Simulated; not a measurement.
# Sensitivity of the G0W0 gap of Al2Se3 (alpha (ferroelectric) quintuple layer)

A base run on Al2Se3 (alpha (ferroelectric) quintuple layer), then changed inputs.

Method: G0W0 on PBE, plane waves, PAW; PAW set soft_1.

## (1) Set-up

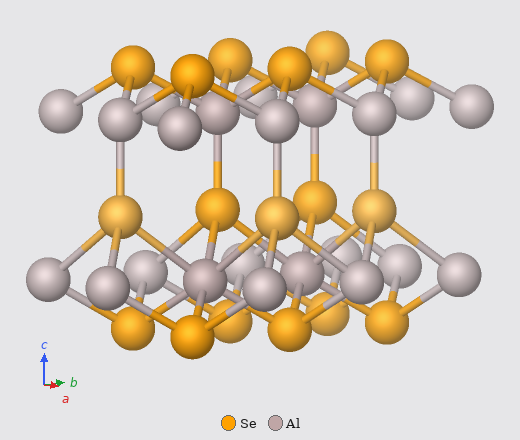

Start, viewed from the side, with the c axis up; selenium orange, aluminium light grey. 1×2×1 cells are drawn. Some periodic images of atoms are drawn too.

The cell holds 5 atoms: 3 Se and 2 Al. Its edges and angles: a = 3.790 Å, b = 3.790 Å, c = 35.700 Å, α = 90.0°, β = 90.0°, γ = 120.0°. Vacuum lies along c.

The structure was relaxed with PBE. The runs that relaxed it are not among those shown. The Coulomb interaction is cut off across the vacuum.

## (2) The base run: 6×6×1 mesh, 245 empty bands, screening to 39 eV, PAW set soft_1 files

G0W0 replaces the xc potential by the self-energy, built once from these orbitals. Only a window of levels is corrected, while the sums run over the empty bands that the input names. This step takes PAW set soft_1 files.

File input.yaml:

```yaml
crystal:
  lattice:
    - [3.7897032775, 0.0, 0.0]
    - [-1.8948516388, 3.2819793111, 0.0]
    - [0.0, 0.0, 35.7]
  atoms:
    - { symbol: Se, position: [0.0, 0.0, 0.587686756] }
    - { symbol: Al, position: [0.3333333333, 0.6666666667, 0.5559933346] }
    - { symbol: Se, position: [0.3333333333, 0.6666666667, 0.490792555] }
    - { symbol: Al, position: [0.6666666667, 0.3333333333, 0.4464901811] }
    - { symbol: Se, position: [0.0, 0.0, 0.412313244] }
  periodic: [true, true, false]
kpoints:
  mp_grid: { grid: [6, 6, 1] }
hamiltonian:
  xc: pbe
  pseudopotentials: { kind: paw, paw: { folder: soft_1 } }
scf:
  occupations: { method: fixed }
gw:
  n_empty_bands: 245
  ecut_chi: 39.0
  qp_bands: [v2, c2]
  qp_kpoints: band_edges
  screening: { model: contour_deformation }
```

The run is started by

```
$ dft run input.yaml --threads 4 --pin off --max-ram 17510MiB --backend cpu --events-out ev --progress --plain --runs-dir out
```

Numbers of over 12 decimals in the logs are rounded to 6 here.

Log:

```text
Engine: dft, aarch64-unknown-linux-gnu
Pseudopotentials: kind: paw
Pseudopotential: Se, paw, valence charge 16, recommended cutoff 420 eV (normal), soft_1/Se.paw
Pseudopotential: Al, paw, valence charge 3, recommended cutoff 420 eV (normal), soft_1/Al.paw
Functional definition: PBE
  parameter kappa = 0.804
  parameter beta = 0.066725
  exchange = pbe_x(kappa = kappa, mu = beta*pi^2/3)
  correlation = pbe_c(beta = beta)
Crystal: 5 atoms, lattice volume = 444.027 Å³
Basis set: ecut = 420 eV, 8687 PW (Γ)
Bands: 33, of which v1, the nominal top of the filled ones, is band 27 counted from 1 (26 counted from 0)
Symmetry: 6 space group operations
Space group: P3m1 (ITA 156), of the structure as read, at distance tolerance 7.6e-5 Å
k-points: 7 of 36 (time reversal used)
Non-local potential: Se, projectors of the file, l = 0: 2, l = 1: 2, l = 2: 3, l = 3: 1
Non-local potential: Al, projectors of the file, l = 0: 2, l = 1: 2, l = 2: 1
PAW form: soft (Blöchl's): semilocal exchange-correlation on the pseudo side does not see the compensation charge
PAW one-centre angular grid: Se, 590 points (default); XC on 64 Gauss nodes
PAW one-centre angular grid: Al, 110 points (default); XC on 64 Gauss nodes
Initial density: superposition of atomic densities (neutral atoms: chi_scale 0, normalization atom)
Initial wavefunctions: pseudopotential atomic-orbital guess
Functional: x = pbe(κ = 0.804, μ = 0.219515), c = pbe(β = 0.066725)
SCF iter   1: F=—  HF=-17486.974191 eV  |F-HF|=—  |Δ(HF+E_count)|=         —  Δρ=1.73e-2  dr2=2.75e0  ethr=3.10e-3  ⟨swp⟩=7.1  Hψ=964  notcnv=0  defer=26
preconditioner: auto → Resta (q_TF=auto, 1.920 Å⁻¹)  ε∞=1.7  [insulator: Δε(μ)=2.515 eV  Ē_g=10.030 eV  n_scr=26 (ndim 8)  ℏωp=8.6 eV  f_vac=0.715  ε∞_Penn≈1.7  vacuum switching on, ρ_ref=7.3e-3 e/Å³]
SCF iter   2: F=—  HF=-17486.704326 eV  |F-HF|=—  |Δ(HF+E_count)|=   2.70e-1  Δρ=9.64e-3  dr2=3.64e0  ethr=3.10e-3  ⟨swp⟩=5.0  Hψ=505  notcnv=0  defer=26
SCF iter   3: F=—  HF=-17486.572616 eV  |F-HF|=—  |Δ(HF+E_count)|=   1.32e-1  Δρ=7.29e-3  dr2=1.55e0  ethr=3.10e-3  ⟨swp⟩=4.6  Hψ=424  notcnv=0  defer=28
SCF iter   4: F=—  HF=-17486.426885 eV  |F-HF|=—  |Δ(HF+E_count)|=   1.46e-1  Δρ=4.02e-3  dr2=3.93e-1  ethr=2.86e-3  ⟨swp⟩=2.9  Hψ=340  notcnv=0  defer=28
SCF iter   5: F=—  HF=-17486.376943 eV  |F-HF|=—  |Δ(HF+E_count)|=   4.99e-2  Δρ=9.38e-4  dr2=1.06e-2  ethr=7.28e-4  ⟨swp⟩=3.6  Hψ=336  notcnv=0  defer=28
SCF iter   6: F=—  HF=-17486.375402 eV  |F-HF|=—  |Δ(HF+E_count)|=   1.54e-3  Δρ=2.29e-4  dr2=6.96e-4  ethr=1.95e-5  ⟨swp⟩=3.9  Hψ=400  notcnv=0  defer=28
SCF iter   7: F=—  HF=-17486.375390 eV  |F-HF|=—  |Δ(HF+E_count)|=   1.25e-5  Δρ=1.01e-4  dr2=3.13e-5  ethr=1.29e-6  ⟨swp⟩=3.0  Hψ=349  notcnv=0  defer=28
[...]
E_aug_tail   = -0.001101  (compensation charges beyond the density's cutoff)
  E_ewald      = 58929.530177
  E_smearing   = -0.000000  (= −TS)
  E_closure    = 0.000000  (closes the sum)
  Σ components = -17486.375425   (vs F -17486.375425, Δ=0.00e0)
--- Band table (eV; the first three rows and the last of 7) ---
  k-point 0: bands = [... 23 lower, -6.0447, -6.0447, -5.6886, -5.6886, -3.8822, -2.5870 (-2.5870°), -1.6453 (-1.6454°), -1.2839, ... 2 higher]
  k-point 1: bands = [... 23 lower, -6.7947, -6.6181, -6.3265, -5.6275, -2.9628, -2.1681 (-2.1680°), -1.6863 (-1.6863°), -0.8589 (-0.8635°), ... 2 higher]
  k-point 2: bands = [... 23 lower, -7.6649, -7.2766, -6.3983, -5.8707, -3.5986, -2.9512, -2.2712, -0.8838 (-0.8838°), ... 2 higher]
  k-point 6: bands = [... 23 lower, -8.2790, -8.1306, -7.5077, -5.9436, -3.3622, -2.3642, -0.8649, -0.7359, ... 2 higher]
  ° read free of the cell's end (the report's vacuum.weakly_bound_levels)
--- G₀W₀: contour deformation, 6 samples at zero and on the imaginary axis and 2 off it, 36 q-points, 245 empty bands' worth ---
  eigenvalues of the whole cell's RPA ε∞ on this k-mesh (on a slab, of 1 + 4πα/V) = 1.2172, 2.6486, 2.6486; static W/v taken at q = 0 is 0.544683
  bands read: the sum over 272 bands ends inside a degenerate multiplet in 1 slot, whose members it reads at an even weight; the widest, k=0: bands 272 to 273 (counted from 1) at 1/2 each
  gw.qp_kpoints: band_edges: 6 of 7 stored k-points solved, in 1 pass; an edge of the gap read off the rows below is read off those points alone
    valence top: of the k-points left out ik 4 came nearest to being solved in a further pass, in band 27 (counted from 1, as in the quasiparticle table): it holds the edge there only if its correction is more favourable than any solved in that band by at least 0.532 eV; those differ by 0.115 eV
    conduction bottom: of the k-points left out ik 4 came nearest to being solved in a further pass, in band 28 (counted from 1, as in the quasiparticle table): it holds the edge there only if its correction is more favourable than any solved in that band by at least 1.389 eV; those differ by 0.259 eV
    ik  band        ε_KS         Σx   Σc(E_QP)       V_xc       Z   E_QP_lin       E_QP  E_QP is
     0    26     -5.6886   -17.4366     2.0330   -15.0040  0.7629    -6.0913    -6.0882  root
     0    27     -5.6886   -17.4366     2.0330   -15.0040  0.7629    -6.0913    -6.0882  root
     0    28     -3.8822    -8.7410    -3.0878   -12.7205  0.7904    -2.9763    -2.9906  root
     0    29     -2.5870    -8.3026    -3.2791   -12.4465  0.7874    -1.7077    -1.7222  root
     1    26     -6.3265   -16.5831     2.2037   -13.8571  0.7511    -6.8557    -6.8488  root
     1    27     -5.6275   -17.4410     2.0029   -15.0487  0.7654    -6.0197    -6.0169  root
     1    28     -2.9628    -8.2864    -3.3093   -12.5141  0.7820    -2.0261    -2.0443  root
     1    29     -2.1681    -7.7002    -3.4212   -11.9719  0.7758    -1.3006    -1.3175  root
[...]
6    26     -7.5077   -16.7192     2.3507   -13.8469  0.7371    -8.0376    -8.0292  root
     6    27     -5.9436   -16.8305     2.1800   -14.1532  0.7517    -6.4469    -6.4409  root
     6    28     -3.3622    -6.5218    -3.2364   -10.4176  0.7820    -2.6949    -2.7029  root
     6    29     -2.3642    -8.1669    -3.4123   -12.5262  0.7749    -1.3958    -1.4172  root
[key lines of the parts left out:]
SCF converged after 10 iterations
Free energy (F): -17486.375425 eV
Fermi energy:    -5.627485 eV
```

Elapsed: 2 min, on 4 threads of Arm Neoverse V1, shared host; peak memory 2.7 GiB; 7.8 min of CPU time.

Numbers from this step:

```yaml
bands_summed: 272
plane_waves_in_the_screening_matrix: 211
q_points_in_the_mesh: 36
g0w0_gap_on_the_mesh: 2.800 eV
k_of_the_valence_top: 0, 0.1667, 0
k_of_the_conduction_bottom: 0, -0.5, 0
starting_gap_on_the_mesh: 1.702 eV
z_at_the_valence_top: 0.7654
z_at_the_conduction_bottom: 0.7861
least_direct_g0w0_gap_on_the_computed_points: 3.098 eV
```

The gap on the mesh goes from 1.70 eV to 2.80 eV, a correction of +1.10 eV. Between the two edge states, bare exchange in place of the xc potential would open the gap by 6.26 eV, and correlation takes back 5.16 eV.

## (3) Variant: frequency model

Edit input.yaml of step 2 so:

```diff
@@ -24,2 +24,2 @@
   qp_kpoints: band_edges
-  screening: { model: contour_deformation }
+  screening: { model: godby_needs }
```

Log:

```text
[...]
Crystal: 5 atoms, lattice volume = 444.027 Å³
Basis set: ecut = 420 eV, 8687 PW (Γ)
Bands: 33, of which v1, the nominal top of the filled ones, is band 27 counted from 1 (26 counted from 0)
Symmetry: 6 space group operations
[...]
k-points: 7 of 36 (time reversal used)
[...]
SCF iter   1: F=—  HF=-17486.974191 eV  |F-HF|=—  |Δ(HF+E_count)|=         —  Δρ=1.73e-2  dr2=2.75e0  ethr=3.10e-3  ⟨swp⟩=7.1  Hψ=964  notcnv=0  defer=26
[...]
SCF iter  10: F=-17486.375425 eV  HF=-17486.375425 eV  |F-HF|=3.41e-8  |Δ(HF+E_count)|=   1.91e-7  Δρ=2.72e-6  dr2=9.09e-8  ethr=1.85e-10  ⟨swp⟩=17.7  Hψ=1479  notcnv=0
SCF 1 converged in 10 iterations: F = -17486.375425 eV  dr2 = 9.09e-8
[...]
NSCF: frozen V_eff on 7 k-points
G₀W₀ screening: q 1/7
[... further progress lines ...]
SCF converged after 10 iterations
Free energy (F): -17486.375425 eV
[...]
Internal energy: -17486.375425 eV  (E = F + TS)
E sigma→0 (E₀):  -17486.375425 eV
Fermi energy:    -5.627485 eV
[...]
--- Band table (eV; the first three rows and the last of 7) ---
  k-point 0: bands = [... 23 lower, -6.0447, -6.0447, -5.6886, -5.6886, -3.8822, -2.5870 (-2.5870°), -1.6453 (-1.6454°), -1.2839, ... 2 higher]
  k-point 1: bands = [... 23 lower, -6.7947, -6.6181, -6.3265, -5.6275, -2.9628, -2.1681 (-2.1680°), -1.6863 (-1.6863°), -0.8589 (-0.8635°), ... 2 higher]
  k-point 2: bands = [... 23 lower, -7.6649, -7.2766, -6.3983, -5.8707, -3.5986, -2.9512, -2.2712, -0.8838 (-0.8838°), ... 2 higher]
  k-point 6: bands = [... 23 lower, -8.2790, -8.1306, -7.5077, -5.9436, -3.3622, -2.3642, -0.8649, -0.7359, ... 2 higher]
  ° read free of the cell's end (the report's vacuum.weakly_bound_levels)
--- G₀W₀: ω_p = 26.1987 eV, 36 q-points, 245 empty bands' worth ---
[...]
GN-PPA: 570962/2193847 pairs with Re ω̃² < 0 across q-mesh
[...]
0    26     -5.6886   -17.4366     2.0242   -15.0040  0.7890    -6.0984    -6.0970  root
     0    27     -5.6886   -17.4366     2.0242   -15.0040  0.7890    -6.0984    -6.0970  root
     0    28     -3.8822    -8.7410    -3.0853   -12.7205  0.8082    -2.9811    -2.9880  root
     0    29     -2.5870    -8.3026    -3.2785   -12.4465  0.8071    -1.7151    -1.7216  root
     1    26     -6.3265   -16.5831     2.1610   -13.8571  0.7865    -6.8944    -6.8915  root
     1    27     -5.6275   -17.4410     1.9946   -15.0487  0.7908    -6.0265    -6.0252  root
     1    28     -2.9628    -8.2864    -3.2938   -12.5141  0.8032    -2.0205    -2.0289  root
     1    29     -2.1681    -7.7002    -3.4030   -11.9719  0.8008    -1.2922    -1.2993  root
[...]
6    26     -7.5077   -16.7192     2.2819   -13.8469  0.7812    -8.1016    -8.0981  root
     6    27     -5.9436   -16.8305     2.1484   -14.1532  0.7859    -6.4751    -6.4726  root
     6    28     -3.3622    -6.5218    -3.2470   -10.4176  0.8029    -2.7098    -2.7135  root
     6    29     -2.3642    -8.1669    -3.3882   -12.5262  0.7992    -1.3839    -1.3931  root
```

It took 1.9 min on 4 threads; peak memory 2.8 GiB; 7.4 min of CPU time.

The G0W0 gap on the mesh is 2.797 eV.

Against the base:

| setting | base | variant |
| --- | --- | --- |
| frequency model | contour deformation | plasmon pole |

| quantity | variant | base |
| --- | --- | --- |
| starting gap on the mesh | 1.702 | 1.702 |
| G0W0 gap on the mesh | 2.797 | 2.800 |
| least direct G0W0 gap on the computed points | 3.109 | 3.098 |
| Z at the valence top | 0.791 | 0.765 |
| Z at the conduction bottom | 0.805 | 0.786 |

## (4) Summary of results

* base: 2.80 eV, 2 min
* frequency model: 2.80 eV, 1.9 min

In words: Frequency model: the gap moves by −0.003 eV. All runs here use a coarse mesh and modest cutoffs; they test settings and are not final values. Mesh or cutoff lie under what a gap needs, so these runs test behaviour and cost; their gaps are not to be quoted. The mesh in the plane is coarse for a sheet; gap and any exciton binding can still move on denser ones. The many-body steps are scalar-relativistic: spin-orbit coupling is not in them.

[Paths, hosts, dates, memory and timing lines, banners, echoed tables and standing remarks are left out of the program output.]

[Logs are printed without paths, hosts, clocks, repeated set-up lines and the standing remarks that a program may print on its own settings, such as how far it seeks lower states.]

[Runs of the session that timed out or met a known fault of the program may be left out.]

[Cells called generated may have been cut or substituted from an entry of the Crystallography Open Database or the Materials Project.]

[Hosts, paths, dates, database ids (printed as entryN), source tags and the programs' standing remarks are cut or masked in the printed files.]
